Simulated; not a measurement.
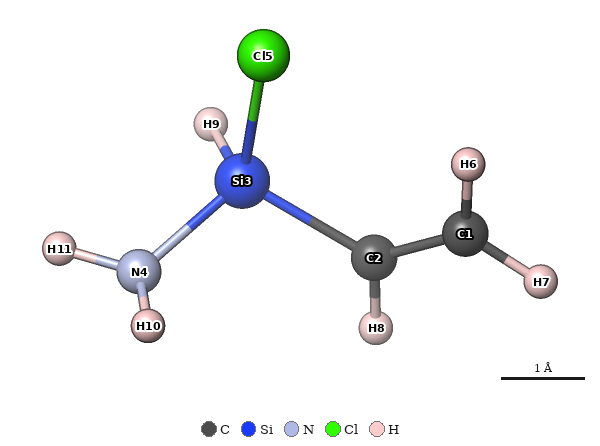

**Figure 1.** The structure as given in the input (ball-and-stick view, seen at a tilt; atoms are numbered from 1 in the order of the input).

## C2H6ClNSi: one change and its effect

System: C2H6ClNSi, SMILES C=C[SiH](N)Cl.
Method of run 1: RKS PBE0-D4/def2-TZVPP.

The geometry comes from this level: PBE0-D4/def2-TZVP. Text and figures count atoms from 1; the logs count them from 0 in places.

**Input, run 1**
```yaml
crystal:
  periodic: [false, false, false]
  atoms:
    - {symbol: C, position_ang: [-2.009077, -0.223832, 0.193806]}
    - {symbol: C, position_ang: [-0.763248, -0.607704, 0.453827]}
    - {symbol: Si, position_ang: [0.734757, 0.466008, 0.291998]}
    - {symbol: N, position_ang: [1.868285, -0.317323, -0.709389]}
    - {symbol: Cl, position_ang: [0.104432, 2.319573, -0.400925]}
    - {symbol: H, position_ang: [-2.233688, 0.783711, -0.142834]}
    - {symbol: H, position_ang: [-2.853641, -0.897561, 0.307108]}
    - {symbol: H, position_ang: [-0.595034, -1.630402, 0.790586]}
    - {symbol: H, position_ang: [1.412562, 0.742437, 1.578710]}
    - {symbol: H, position_ang: [1.579216, -0.700399, -1.595578]}
    - {symbol: H, position_ang: [2.820834, 0.008493, -0.746809]}
basis:
  gaussian: {orbitals: def2-TZVPP}
hamiltonian: {xc: pbe0, dispersion: d4}
output: {orbitals: {seedname: orbitals}}
```

Hardware: 4 CPU threads, shared host.

**Output (run 1)**
```
Functional definition: PBE0
  parameter a = 0.25
  parameter kappa = 0.804
  parameter beta = 0.06672455060314922
  exchange = (1 - a)*pbe_x(kappa = kappa, mu = beta*pi^2/3) + a*exact_x
  correlation = pbe_c(beta = beta)
1485 factors; their error is unknown
mean field evaluation 1: about -24043.8366 eV, gradient 7.2e1 eV
mean field evaluation 2: about -24035.6826 eV, gradient 8.9e1 eV
mean field evaluation 4: about -24054.2092 eV, gradient 5.0e0 eV
mean field evaluation 8: about -24054.2642 eV, gradient 1.4e-1 eV
mean field evaluation 16: about -24054.3156 eV, gradient 1.4e-4 eV
mean field -24054.31563526 eV, -883.9797949950 hartree, gradient 3.6e-5 eV, S^2 0.000000; 0 other end points of the search recorded, 0 dependent functions left out
reference -24054.31566771 eV, -883.9797961877 hartree; 28, 28 occupied and 233, 233 virtual orbitals, 1485 factors
Total energy: -24054.54627885 eV, -883.9882709908 hartree
```

Run 2 used a changed input.

**The two runs side by side**

```tsv
quantity	run 1	run 2
outcome	converged	converged
total energy (hartree)	−883.988271	−883.568457
HOMO (eV)	−7.87	−7.67
LUMO (eV)	−0.71	−0.46
basis functions	261	108
wall time (shared host)	3.5 s	1.1 s
```

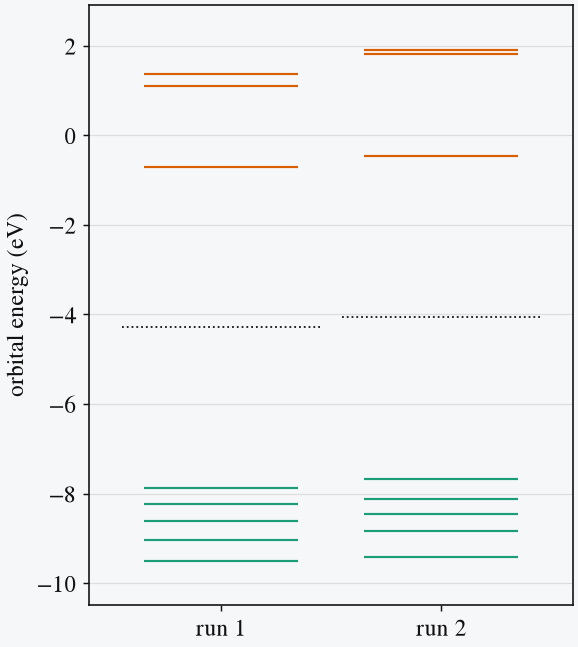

**Figure 2.** The five highest filled and three lowest empty orbital energies of the two runs; the dotted lines part filled from empty levels. The HOMO–LUMO gap is 7.15 eV in run 1 and 7.21 eV in run 2.

What was changed in the input?

The change (lines with − go, lines with + come):
```diff
-  gaussian: {orbitals: def2-TZVPP}
+  gaussian: {orbitals: def2-SVP}
```

The total energy of run 2 is 263.4 kcal/mol higher, which measures the change of settings and not a stability. The HOMO goes from −7.87 to −7.67 eV. The LUMO goes from −0.71 to −0.46 eV. The basis functions go from 261 to 108.

**Output (run 2)**
```
Functional definition: PBE0
  parameter a = 0.25
  parameter kappa = 0.804
  parameter beta = 0.06672455060314922
  exchange = (1 - a)*pbe_x(kappa = kappa, mu = beta*pi^2/3) + a*exact_x
  correlation = pbe_c(beta = beta)
1071 factors; integrals over basis functions are off by at most 1.4e-3 eV
mean field evaluation 1: about -24034.9391 eV, gradient 5.9e1 eV
mean field evaluation 2: about -24030.1210 eV, gradient 7.3e1 eV
mean field evaluation 4: about -24042.7155 eV, gradient 2.7e0 eV
mean field evaluation 8: about -24042.8917 eV, gradient 2.8e-1 eV
mean field evaluation 16: about -24042.8919 eV, gradient 4.4e-5 eV
mean field -24042.89191974 eV, -883.5599811928 hartree, gradient 4.3e-5 eV, S^2 0.000000; 0 other end points of the search recorded, 0 dependent functions left out
reference -24042.89194639 eV, -883.5599821724 hartree; 28, 28 occupied and 80, 80 virtual orbitals, 1071 factors
Total energy: -24043.12255753 eV, -883.5684569755 hartree
```
